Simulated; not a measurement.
# C3H9NO: two geometries relaxed

Aim: relax the geometries before and after the inversion of the pyramid at N5, and see whether they are two minima and how far apart in energy. SMILES of the start: CC(O)CN.

All numbers below are computed with an electronic-structure code (RKS PBE0/6-31G).

## Step 1: The system as given

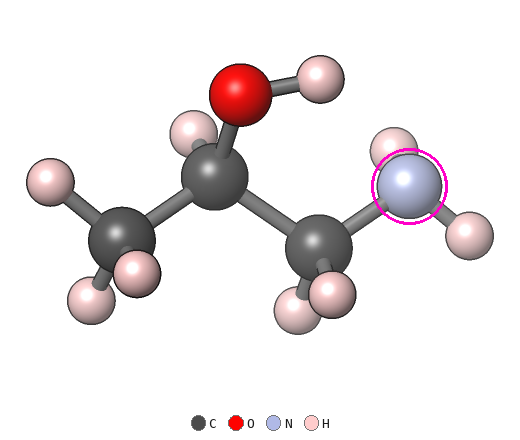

The starting structure, seen from a chosen angle (carbon dark grey, oxygen red, nitrogen light blue, hydrogen pink). Ringed: N5.

Coordinates:

```xyz
14

C    -1.6914    0.2716    0.4955
C    -0.3446    0.5354   -0.0657
O     0.3137    1.4588    0.7736
C     0.5366   -0.7610   -0.1394
N     1.8493   -0.4934   -0.5572
H    -2.3086   -0.3591   -0.1466
H    -2.2560    1.2684    0.5432
H    -1.6647   -0.0666    1.4963
H    -0.3999    1.0122   -1.0170
H     1.2983    1.2731    0.6540
H     0.4851   -1.2437    0.8733
H     0.0210   -1.4651   -0.8221
H     2.3213   -1.3360   -0.5781
H     1.8268   -0.1237   -1.4809
```

## Step 2: End point A

Contents of input.yaml:

```yaml
crystal:
  periodic: [false, false, false]
  atoms:
    - { symbol: C, position_ang: [-1.6914, 0.2716, 0.4955] }
    - { symbol: C, position_ang: [-0.3446, 0.5354, -0.0657] }
    - { symbol: O, position_ang: [0.3137, 1.4588, 0.7736] }
    - { symbol: C, position_ang: [0.5366, -0.761, -0.1394] }
    - { symbol: "N", position_ang: [1.8493, -0.4934, -0.5572] }
    - { symbol: H, position_ang: [-2.3086, -0.3591, -0.1466] }
    - { symbol: H, position_ang: [-2.256, 1.2684, 0.5432] }
    - { symbol: H, position_ang: [-1.6647, -0.0666, 1.4963] }
    - { symbol: H, position_ang: [-0.3999, 1.0122, -1.017] }
    - { symbol: H, position_ang: [1.2983, 1.2731, 0.654] }
    - { symbol: H, position_ang: [0.4851, -1.2437, 0.8733] }
    - { symbol: H, position_ang: [0.021, -1.4651, -0.8221] }
    - { symbol: H, position_ang: [2.3213, -1.336, -0.5781] }
    - { symbol: H, position_ang: [1.8268, -0.1237, -1.4809] }
basis:
  gaussian: { orbitals: "6-31G" }
hamiltonian:
  xc: pbe0
relax:
  f_tol: 0.015
  max_steps: 40
output:
  orbitals: {}
```

On the command line:

```sh
$ dft run input.yaml --threads 1 --pin off --max-ram 2048MiB --backend cpu --events-out ev --progress --plain --runs-dir out
```

Output, cut to the lines that bear on the results:

```text
Warning: RAYON_NUM_THREADS=1 ignored (pool sized by the plan → 1); use --threads N
[...]
Functional definition: PBE0
[...]
960 factors; integrals over basis functions are off by at most 1.5e-4 eV
[...]
mean field -6784.21275539 eV, -249.3152202559 hartree, gradient 9.1e-6 eV, S^2 0.000000; 0 other end points of the search recorded, 0 dependent functions left out
[...]
reference -6784.21277328 eV, -249.3152209135 hartree; 21, 21 occupied and 42, 42 virtual orbitals, 960 factors
relax step   1: F+E_penalty+E_count = -6784.21275539 eV  Δ(F+E_penalty+E_count) = +0.000e0 eV  max|allowed force component| = 3.577e0 eV/Å  Δτ_max = 0.0000 Å  (25 SCF iters, accepted)
[...]
relax step   3: F+E_penalty+E_count = -6784.76719984 eV  Δ(F+E_penalty+E_count) = -5.727e-2 eV  max|allowed force component| = 7.251e-1 eV/Å  Δτ_max = 0.1514 Å  (27 SCF iters, accepted)
[...]
relax step   5: F+E_penalty+E_count = -6784.78291657 eV  Δ(F+E_penalty+E_count) = -1.074e-2 eV  max|allowed force component| = 4.259e-1 eV/Å  Δτ_max = 0.0733 Å  (23 SCF iters, accepted)
[...]
relax step   7: F+E_penalty+E_count = -6784.79282165 eV  Δ(F+E_penalty+E_count) = -2.158e-4 eV  max|allowed force component| = 1.168e-1 eV/Å  Δτ_max = 0.0466 Å  (23 SCF iters, accepted)
[...]
relax step   9: F+E_penalty+E_count = -6784.79483341 eV  Δ(F+E_penalty+E_count) = -4.433e-5 eV  max|allowed force component| = 3.851e-2 eV/Å  Δτ_max = 0.0155 Å  (21 SCF iters, accepted)
[...]
reference -6784.79494355 eV, -249.3366152763 hartree; 21, 21 occupied and 42, 42 virtual orbitals, 960 factors
Total energy: -6784.79494355 eV, -249.3366152763 hartree
Atom 0 at    -1.732558     0.326770     0.538896 Å, force     0.005634    -0.003797    -0.003574 eV/Å
Atom 1 at    -0.364780     0.522406    -0.081265 Å, force    -0.008080    -0.000334     0.000104 eV/Å
Atom 2 at     0.393686     1.405344     0.763722 Å, force     0.007232    -0.003456     0.010275 eV/Å
Atom 3 at     0.423036    -0.784839    -0.226077 Å, force     0.005135    -0.002746    -0.006058 eV/Å
Atom 4 at     1.807448    -0.464880    -0.572353 Å, force    -0.006473    -0.012577     0.003703 eV/Å
Atom 5 at    -2.360758    -0.320837    -0.082927 Å, force     0.000829    -0.004331    -0.005602 eV/Å
Atom 6 at    -2.233646     1.291357     0.654861 Å, force     0.000646     0.003905    -0.002397 eV/Å
Atom 7 at    -1.629575    -0.122484     1.532056 Å, force    -0.002447    -0.001125     0.006309 eV/Å
Atom 8 at    -0.475768     0.972533    -1.084791 Å, force    -0.003397     0.006643     0.003623 eV/Å
Atom 9 at     1.336498     1.208978     0.546807 Å, force     0.004767     0.009206    -0.011746 eV/Å
Atom 10 at     0.428430    -1.288053     0.747501 Å, force    -0.000786     0.002583     0.001523 eV/Å
Atom 11 at    -0.076549    -1.453440    -0.945092 Å, force    -0.001292    -0.003985     0.001071 eV/Å
Atom 12 at     2.507727    -1.101511    -0.220692 Å, force    -0.005322     0.005622    -0.000430 eV/Å
Atom 13 at     1.963710    -0.220444    -1.541747 Å, force     0.003553     0.004394     0.003200 eV/Å
Dipole moment:     0.221845    -0.579652    -0.424404 e Å
```

It took 43 s on 1 thread of Arm Neoverse V1, shared host; peak memory 0.14 GiB.

Step by step:

```csv
step,energy from step 1 (eV),largest force component (eV/Å)
1,0.0000,3.5774
2,-0.4972,1.1382
3,-0.5544,0.7251
4,-0.5594,0.8054
5,-0.5702,0.4259
6,-0.5799,0.1272
7,-0.5801,0.1168
8,-0.5820,0.0512
9,-0.5821,0.0385
10x,-0.5820,0.0492
11,-0.5822,0.0126
```

Step 1 is the start. 1 step was tried and not accepted (marked x).

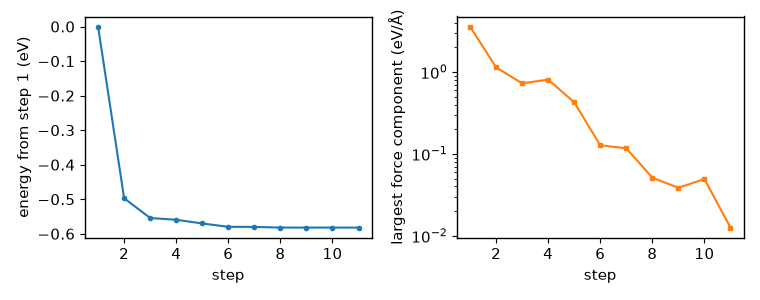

Energy and largest force along the relaxation.

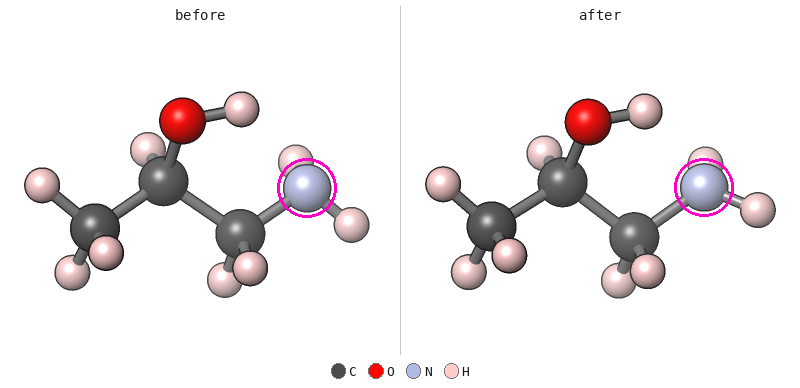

Before and after, at one scale.

After: Bond lengths: C1–C2 1.514 Å, C2–O3 1.438 Å, C2–C4 1.533 Å, C4–N5 1.462 Å, C1–H6 1.096 Å, C1–H7 1.093 Å, C1–H8 1.095 Å, C2–H9 1.105 Å, O3–H10 0.987 Å, C4–H11 1.096 Å, C4–H12 1.102 Å, N5–H13 1.010 Å, N5–H14 1.012 Å. Angles (14 of 22 angles, heavy atoms first): C1–C2–O3 108.4°, C1–C2–C4 113.1°, O3–C2–C4 107.9°, C2–C4–N5 108.8°, C1–C2–H9 109.5°, O3–C2–H9 109.7°, C4–C2–H9 108.2°, C2–C1–H6 111.2°, C2–C1–H7 110.1°, C2–C1–H8 109.8°, C2–O3–H10 104.6°, C2–C4–H11 108.1°, C2–C4–H12 110.2°, N5–C4–H11 107.8°.

## Step 3: Relaxing end B

The second end starts from a geometry with the move made by hand.

input.yaml: that of step 2 with these lines changed.

```diff
@@ -15,4 +15,4 @@
     - { symbol: H, position_ang: [0.021, -1.4651, -0.8221] }
-    - { symbol: H, position_ang: [2.3213, -1.336, -0.5781] }
-    - { symbol: H, position_ang: [1.8268, -0.1237, -1.4809] }
+    - { symbol: H, position_ang: [2.43937, -0.76794, 0.1567] }
+    - { symbol: H, position_ang: [1.95378, 0.48726, -0.69062] }
 basis:
@@ -24,3 +24 @@
   max_steps: 40
-output:
-  orbitals: {}
```

On the command line:

```sh
$ dft run input.yaml --threads 1 --pin off --max-ram 2048MiB --backend cpu --events-out ev --progress --plain --runs-dir out
```

Output:

```text
Warning: RAYON_NUM_THREADS=1 ignored (pool sized by the plan → 1); use --threads N
The last accepted step is kept in <dir> (removed where the run ends without a failure and the disk answers)
Engine: dft, aarch64-unknown-linux-gnu
[... 1 set-up line as earlier in the session ...]
  parameter a = 0.25
  parameter kappa = 0.804
  parameter beta = 0.06672455060314922
  exchange = (1 - a)*pbe_x(kappa = kappa, mu = beta*pi^2/3) + a*exact_x
  correlation = pbe_c(beta = beta)
960 factors; integrals over basis functions are off by at most 1.5e-4 eV
mean field evaluation 1: about -6776.2063 eV, gradient 6.0e1 eV
mean field evaluation 2: about -6773.5542 eV, gradient 7.0e1 eV
mean field evaluation 4: about -6783.8145 eV, gradient 2.2e0 eV
mean field evaluation 8: about -6783.8106 eV, gradient 9.4e-2 eV
mean field evaluation 16: about -6783.8107 eV, gradient 7.8e-6 eV
mean field -6783.81065858 eV, -249.3004434707 hartree, gradient 7.8e-6 eV, S^2 0.000000; 0 other end points of the search recorded, 0 dependent functions left out
the calculation of the forces begins
reference -6783.81067538 eV, -249.3004440882 hartree; 21, 21 occupied and 42, 42 virtual orbitals, 960 factors
relax step   1: F+E_penalty+E_count = -6783.81065858 eV  Δ(F+E_penalty+E_count) = +0.000e0 eV  max|allowed force component| = 3.748e0 eV/Å  Δτ_max = 0.0000 Å  (25 SCF iters, accepted)
these checks for a lower state are left out or cut short: starts, cluster_reference, orbital_swaps, neighbouring_geometries, increment
960 factors; integrals over basis functions are off by at most 1.6e-4 eV
mean field -6784.39381837 eV, -249.3218741980 hartree, gradient 1.1e-5 eV, S^2 0.000000; 0 other end points of the search recorded, 0 dependent functions left out
the calculation of the forces begins
reference -6784.39383557 eV, -249.3218748300 hartree; 21, 21 occupied and 42, 42 virtual orbitals, 960 factors
relax step   2: F+E_penalty+E_count = -6784.39381837 eV  Δ(F+E_penalty+E_count) = -5.832e-1 eV  max|allowed force component| = 1.222e0 eV/Å  Δτ_max = 0.1948 Å  (27 SCF iters, accepted)
these checks for a lower state are left out or cut short: starts, cluster_reference, orbital_swaps, neighbouring_geometries, increment
960 factors; integrals over basis functions are off by at most 1.6e-4 eV
mean field -6784.49924671 eV, -249.3257486180 hartree, gradient 1.0e-5 eV, S^2 0.000000; 0 other end points of the search recorded, 0 dependent functions left out
the calculation of the forces begins
reference -6784.49926424 eV, -249.3257492622 hartree; 21, 21 occupied and 42, 42 virtual orbitals, 960 factors
relax step   3: F+E_penalty+E_count = -6784.49924671 eV  Δ(F+E_penalty+E_count) = -1.054e-1 eV  max|allowed force component| = 1.359e0 eV/Å  Δτ_max = 0.1919 Å  (26 SCF iters, accepted)
these checks for a lower state are left out or cut short: starts, cluster_reference, orbital_swaps, neighbouring_geometries, increment
960 factors; integrals over basis functions are off by at most 1.6e-4 eV
mean field evaluation 32: about -6784.6022 eV, gradient 2.3e-1 eV
mean field -6784.58845374 eV, -249.3290269157 hartree, gradient 1.7e-5 eV, S^2 0.000000; 0 other end points of the search recorded, 0 dependent functions left out
the calculation of the forces begins
reference -6784.58847160 eV, -249.3290275722 hartree; 21, 21 occupied and 42, 42 virtual orbitals, 960 factors
relax step   4: F+E_penalty+E_count = -6784.58845374 eV  Δ(F+E_penalty+E_count) = -8.921e-2 eV  max|allowed force component| = 5.256e-1 eV/Å  Δτ_max = 0.2000 Å  (26 SCF iters, accepted)
these checks for a lower state are left out or cut short: starts, cluster_reference, orbital_swaps, neighbouring_geometries, increment
960 factors; integrals over basis functions are off by at most 1.6e-4 eV
mean field -6784.59304945 eV, -249.3291958051 hartree, gradient 2.3e-5 eV, S^2 0.000000; 0 other end points of the search recorded, 0 dependent functions left out
the calculation of the forces begins
reference -6784.59306762 eV, -249.3291964727 hartree; 21, 21 occupied and 42, 42 virtual orbitals, 960 factors
relax step   5: F+E_penalty+E_count = -6784.59304945 eV  Δ(F+E_penalty+E_count) = -4.596e-3 eV  max|allowed force component| = 1.323e0 eV/Å  Δτ_max = 0.2000 Å  (26 SCF iters, accepted)
these checks for a lower state are left out or cut short: starts, cluster_reference, orbital_swaps, neighbouring_geometries, increment
960 factors; integrals over basis functions are off by at most 1.6e-4 eV
mean field -6784.67271283 eV, -249.3321233803 hartree, gradient 1.8e-5 eV, S^2 0.000000; 0 other end points of the search recorded, 0 dependent functions left out
the calculation of the forces begins
reference -6784.67273100 eV, -249.3321240477 hartree; 21, 21 occupied and 42, 42 virtual orbitals, 960 factors
relax step   6: F+E_penalty+E_count = -6784.67271283 eV  Δ(F+E_penalty+E_count) = -7.966e-2 eV  max|allowed force component| = 1.642e0 eV/Å  Δτ_max = 0.1212 Å  (26 SCF iters, accepted)
these checks for a lower state are left out or cut short: starts, cluster_reference, orbital_swaps, neighbouring_geometries, increment
960 factors; integrals over basis functions are off by at most 1.6e-4 eV
mean field -6784.77959747 eV, -249.3360513181 hartree, gradient 2.2e-5 eV, S^2 0.000000; 0 other end points of the search recorded, 0 dependent functions left out
the calculation of the forces begins
reference -6784.77961577 eV, -249.3360519907 hartree; 21, 21 occupied and 42, 42 virtual orbitals, 960 factors
relax step   7: F+E_penalty+E_count = -6784.77959747 eV  Δ(F+E_penalty+E_count) = -1.069e-1 eV  max|allowed force component| = 2.869e-1 eV/Å  Δτ_max = 0.1278 Å  (26 SCF iters, accepted)
these checks for a lower state are left out or cut short: starts, cluster_reference, orbital_swaps, neighbouring_geometries, increment
960 factors; integrals over basis functions are off by at most 1.6e-4 eV
mean field -6784.79021135 eV, -249.3364413712 hartree, gradient 8.2e-5 eV, S^2 0.000000; 0 other end points of the search recorded, 0 dependent functions left out
the calculation of the forces begins
reference -6784.79022959 eV, -249.3364420413 hartree; 21, 21 occupied and 42, 42 virtual orbitals, 960 factors
relax step   8: F+E_penalty+E_count = -6784.79021135 eV  Δ(F+E_penalty+E_count) = -1.061e-2 eV  max|allowed force component| = 1.560e-1 eV/Å  Δτ_max = 0.0506 Å  (23 SCF iters, accepted)
these checks for a lower state are left out or cut short: starts, cluster_reference, orbital_swaps, neighbouring_geometries, increment
960 factors; integrals over basis functions are off by at most 1.6e-4 eV
mean field evaluation 64: about -6784.7975 eV, gradient 1.6e0 eV
mean field -6784.79342631 eV, -249.3365595187 hartree, gradient 8.1e-5 eV, S^2 0.000000; 0 other end points of the search recorded, 0 dependent functions left out
the calculation of the forces begins
reference -6784.79344451 eV, -249.3365601878 hartree; 21, 21 occupied and 42, 42 virtual orbitals, 960 factors
relax step   9: F+E_penalty+E_count = -6784.79342631 eV  Δ(F+E_penalty+E_count) = -3.215e-3 eV  max|allowed force component| = 9.990e-2 eV/Å  Δτ_max = 0.0346 Å  (23 SCF iters, accepted)
these checks for a lower state are left out or cut short: starts, cluster_reference, orbital_swaps, neighbouring_geometries, increment
960 factors; integrals over basis functions are off by at most 1.6e-4 eV
mean field -6784.79483339 eV, -249.3366112281 hartree, gradient 7.9e-5 eV, S^2 0.000000; 0 other end points of the search recorded, 0 dependent functions left out
the calculation of the forces begins
reference -6784.79485157 eV, -249.3366118962 hartree; 21, 21 occupied and 42, 42 virtual orbitals, 960 factors
relax step  10: F+E_penalty+E_count = -6784.79483339 eV  Δ(F+E_penalty+E_count) = -1.407e-3 eV  max|allowed force component| = 5.644e-2 eV/Å  Δτ_max = 0.0489 Å  (23 SCF iters, accepted)
these checks for a lower state are left out or cut short: starts, cluster_reference, orbital_swaps, neighbouring_geometries, increment
960 factors; integrals over basis functions are off by at most 1.6e-4 eV
mean field -6784.79502769 eV, -249.3366183682 hartree, gradient 2.0e-5 eV, S^2 0.000000; 0 other end points of the search recorded, 0 dependent functions left out
the calculation of the forces begins
reference -6784.79504587 eV, -249.3366190366 hartree; 21, 21 occupied and 42, 42 virtual orbitals, 960 factors
relax step  11: F+E_penalty+E_count = -6784.79502769 eV  Δ(F+E_penalty+E_count) = -1.943e-4 eV  max|allowed force component| = 2.307e-2 eV/Å  Δτ_max = 0.0064 Å  (21 SCF iters, accepted)
these checks for a lower state are left out or cut short: starts, cluster_reference, orbital_swaps, neighbouring_geometries, increment
960 factors; integrals over basis functions are off by at most 1.6e-4 eV
mean field -6784.79505539 eV, -249.3366193863 hartree, gradient 8.7e-6 eV, S^2 0.000000; 0 other end points of the search recorded, 0 dependent functions left out
the calculation of the forces begins
reference -6784.79507357 eV, -249.3366200546 hartree; 21, 21 occupied and 42, 42 virtual orbitals, 960 factors
relax step  12: F+E_penalty+E_count = -6784.79505539 eV  Δ(F+E_penalty+E_count) = -2.770e-5 eV  max|allowed force component| = 1.336e-2 eV/Å  Δτ_max = 0.0042 Å  (21 SCF iters, accepted)
960 factors; integrals over basis functions are off by at most 1.6e-4 eV
mean field evaluation 96: about -6784.7951 eV, gradient 1.9e-2 eV
mean field -6784.79505539 eV, -249.3366193863 hartree, gradient 8.7e-6 eV, S^2 0.000000; 1 other end points of the search recorded, 0 dependent functions left out
the calculation of the forces begins
reference -6784.79507357 eV, -249.3366200546 hartree; 21, 21 occupied and 42, 42 virtual orbitals, 960 factors
Total energy: -6784.79507357 eV, -249.3366200546 hartree
Atom 0 at    -1.772232     0.301376     0.494156 Å, force     0.000159     0.002068    -0.001005 eV/Å
Atom 1 at    -0.367739     0.587953     0.006049 Å, force     0.013365    -0.000793     0.003631 eV/Å
Atom 2 at     0.261985     1.488359     0.934536 Å, force     0.000792     0.010387     0.003587 eV/Å
Atom 3 at     0.502844    -0.670178    -0.092444 Å, force    -0.000649    -0.007687    -0.002763 eV/Å
Atom 4 at     1.892236    -0.268084    -0.305997 Å, force    -0.004731     0.002488    -0.006189 eV/Å
Atom 5 at    -2.300061    -0.369634    -0.193065 Å, force     0.001284     0.001337    -0.000580 eV/Å
Atom 6 at    -2.338660     1.232900     0.575923 Å, force    -0.000279    -0.001861     0.001005 eV/Å
Atom 7 at    -1.735080    -0.160671     1.486223 Å, force     0.000620     0.000802     0.000971 eV/Å
Atom 8 at    -0.414105     1.057846    -0.993455 Å, force    -0.000904    -0.000382    -0.000209 eV/Å
Atom 9 at     1.230091     1.357669     0.791121 Å, force    -0.009050    -0.003127    -0.000560 eV/Å
Atom 10 at     0.449394    -1.194564     0.868462 Å, force    -0.000322     0.000677    -0.000417 eV/Å
Atom 11 at     0.107403    -1.348245    -0.865396 Å, force     0.001822    -0.003806    -0.001982 eV/Å
Atom 12 at     2.593171    -0.870063     0.100399 Å, force    -0.001758     0.000042     0.001920 eV/Å
Atom 13 at     2.122702     0.005257    -1.252531 Å, force    -0.000350    -0.000146     0.002592 eV/Å
Dipole moment:     0.291408    -0.551989    -0.415214 e Å
```

Run time: 48 s. Hardware: 1 thread of Arm Neoverse V1, shared host; peak memory 0.23 GiB.

Step by step:

```csv
step,energy from step 1 (eV),largest force component (eV/Å)
1,0.0000,3.7483
2,-0.5832,1.2216
3,-0.6886,1.3590
4,-0.7778,0.5256
5,-0.7824,1.3228
6,-0.8621,1.6415
7,-0.9689,0.2869
8,-0.9796,0.1560
9,-0.9828,0.0999
10,-0.9842,0.0564
11,-0.9844,0.0231
12,-0.9844,0.0134
```

Step 1 is the start.

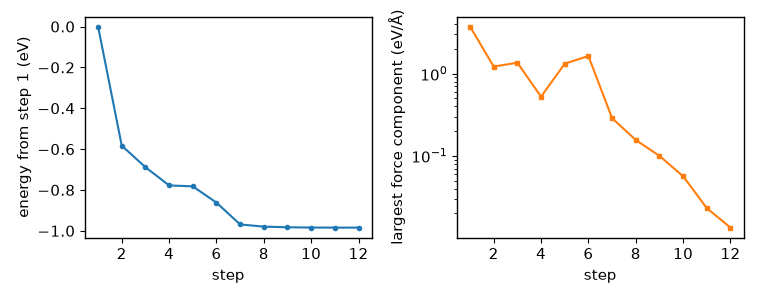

How energy and force went from step to step.

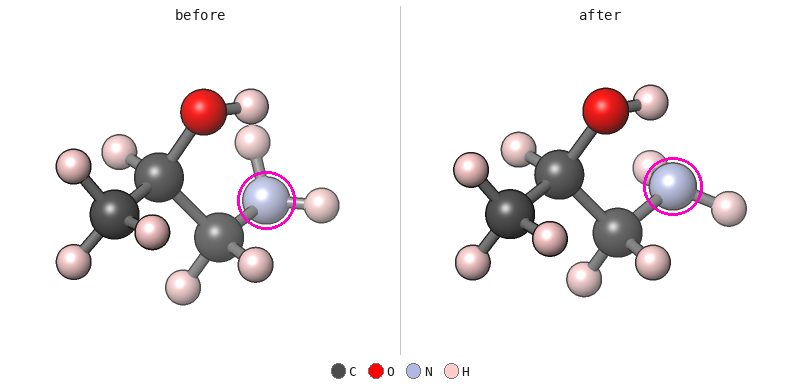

Before and after, at one scale.

After: Bond lengths: C1–C2 1.514 Å, C2–O3 1.439 Å, C2–C4 1.533 Å, C4–N5 1.462 Å, C1–H6 1.096 Å, C1–H7 1.093 Å, C1–H8 1.095 Å, C2–H9 1.105 Å, O3–H10 0.987 Å, C4–H11 1.096 Å, C4–H12 1.102 Å, N5–H13 1.009 Å, N5–H14 1.012 Å. Angles (14 of 22 angles, heavy atoms first): C1–C2–O3 108.4°, C1–C2–C4 113.1°, O3–C2–C4 107.9°, C2–C4–N5 108.9°, C1–C2–H9 109.5°, O3–C2–H9 109.6°, C4–C2–H9 108.3°, C2–C1–H6 111.1°, C2–C1–H7 110.1°, C2–C1–H8 109.9°, C2–O3–H10 104.6°, C2–C4–H11 108.0°, C2–C4–H12 110.3°, N5–C4–H11 107.8°.

## Step 4: Outcome

| quantity | value |
| --- | --- |
| end A | 9 moves, 0.582 eV lower |
| end B | 11 moves, 0.984 eV lower |
| largest difference between the ends | 0.01 Å |
| end B relative to end A | -0.000 eV |

Both starts fell into the same minimum (no atom differs by more than 0.01 Å), so from this start no second minimum was found and no band was run; another arrangement could still be one. In so small a basis the energies are only a sketch.
